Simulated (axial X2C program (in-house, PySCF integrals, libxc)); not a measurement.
**Relativistic diatomic calculation, with input and output: TeFe⁻**

System: TeFe⁻, single determinant with Ω = 9/2.
Method: HF, two-component X2C with atomic mean-field Coulomb and Gaunt terms, Te dyall-acv3z, Fe dyall-acv3z (cores contracted) (axial X2C program (in-house, PySCF integrals, libxc)).

### Outcome

```tsv
quantity	value
outcome	not converged in a step after the SCF shown
hardware	1 thread of Arm Neoverse V2, 128 GiB of memory available, shared host
wall time	6.3 s
peak memory	1 GiB
```

### Diagnosis

The SCF whose log is shown converged, but a later step did not. The run therefore gave no full result. Hartree–Fock lacks correlation, so it usually binds too weakly.

### Input
```
{"zs": [52, 26], "q": -1, "bas": ["dyall-acv3z", "dyall-acv3z"], "levels": ["PBE0", "HF", "PBE"], "cc": true, "r0": 2.37, "thr": -1.0, "nmax": 90, "npts": 10, "nst": 2, "ntry": 6}
```

The line is the task of a batch: nuclear charges, charge, bases, the levels to run, a first guess of the distance and further settings. This report covers HF with spin-orbit coupling. The log is that of the reference distance 2.475 Å.

Launched within a batch (the task file carries these settings):
```bash
python <driver script> task.json out
```

### Output
```
two-component X2C + atomic mean field  HF
basis functions 264  fitting functions 1358  grid points 5802
iter        total energy     max residual
   1      -8059.152547796     3.98e-01
   2      -8059.211425902     1.70e-02
   3      -8059.218768562     6.14e-02
   4      -8059.221155864     9.79e-03
   5      -8059.221435562     1.24e-03
   6      -8059.221540936     2.95e-03
   7      -8059.221571720     1.33e-03
   8      -8059.221588330     4.06e-04
   9      -8059.221593750     6.84e-04
  10      -8059.221595442     2.67e-04
  11      -8059.221595738     4.03e-05
  12      -8059.221595795     5.18e-05
  13      -8059.221595820     2.63e-05
  14      -8059.221595839     1.68e-05
  15      -8059.221595853     2.60e-05
  16      -8059.221595860     1.43e-05
  17      -8059.221595861     2.95e-06
converged
one-electron -11662.65416935  Coulomb 3548.69504095  exact exchange -229.94120332  xc functional 0.00000000  nuclear repulsion 289.06973300  atomic mean-field constant -4.39099715
```

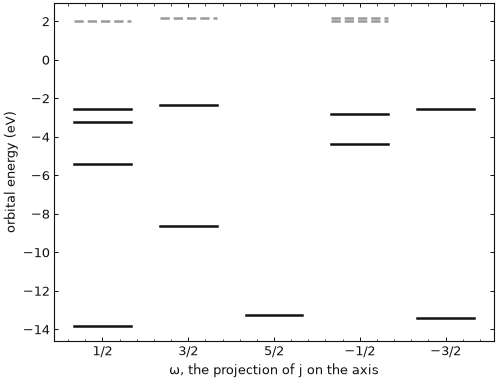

**Figure 1.** Orbital energies near the frontier at 2.48 Å, filled (solid) and empty (dashed). The highest filled spinor (3/2; 78 % Te p, 15 % Fe p) lies at −2.32 eV, the lowest empty one (−1/2; 85 % Fe p, 13 % Fe s) at 2.03 eV.
